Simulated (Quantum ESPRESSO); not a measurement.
# Band gap under strain: honeycomb ZnS monolayer

Runs of a honeycomb ZnS monolayer, by PBEsol in Quantum ESPRESSO; each point is a run of its own.

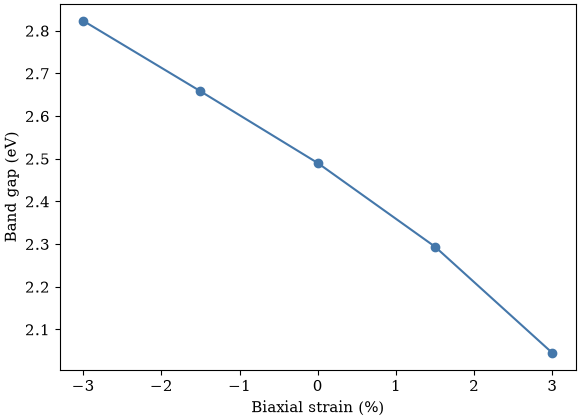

The gap is 2.49 eV in the starting cell, from which the strain counts, 2.82 eV at −3 % and 2.04 eV at +3 %. Among these cells the one at −1.5 % has the lowest energy, so the starting cell isn't quite the equilibrium of this functional. The gaps are taken between the mesh's k-points, so a finer mesh can make them a little smaller.

```
Biaxial strain (%)  Band gap (eV)
                −3           2.82
              −1.5           2.66
                 0           2.49
               1.5           2.29
                 3           2.04
```

Values given without a source come from calculations.

The run (Quantum ESPRESSO, whole script of 5 runs, PBEsol, ZnS, k-mesh 12×12×1, cutoff 40 Ry) took 3.1 min on 2 MPI ranks of Arm Neoverse V2, shared host.

[This study's Quantum ESPRESSO runs used version 7.5.]
